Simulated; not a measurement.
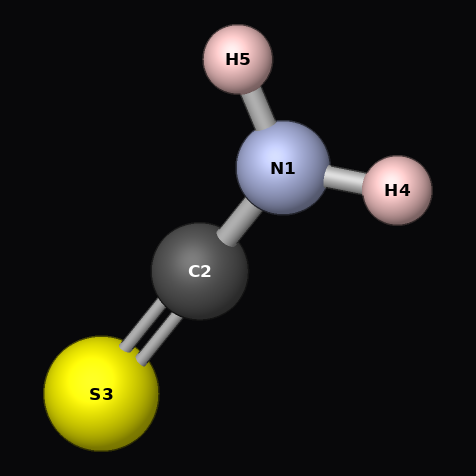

The questions are on Mulliken charges. The species has charge +1 and is a spin singlet. The computed structure is the end point of a PBE0-D4/def2-TZVP optimisation. No frequency run is at hand to confirm it as a minimum. Properties computed with RKS PBE0-D4/def2-TZVP.

> Which atom carries the highest charge (most positive or least negative)?

H4, H5 (0.35 e).

> And the lowest?

N1 (−0.29 e).

List the Mulliken charges.

| atom | value (e) |
| --- | --- |
| N1 | −0.29 |
| C2 | 0.31 |
| S3 | 0.28 |
| H4 | 0.35 |
| H5 | 0.35 |

Mulliken values depend strongly on the basis set and can even reverse the polarity of a bond.

Timing: the PBE0-D4/def2-TZVP relaxation behind this (5 atoms in its input) took 9.5 s of wall time on 2 threads of Arm Neoverse V1. The host was shared, so the time is rough. The program was a development build.
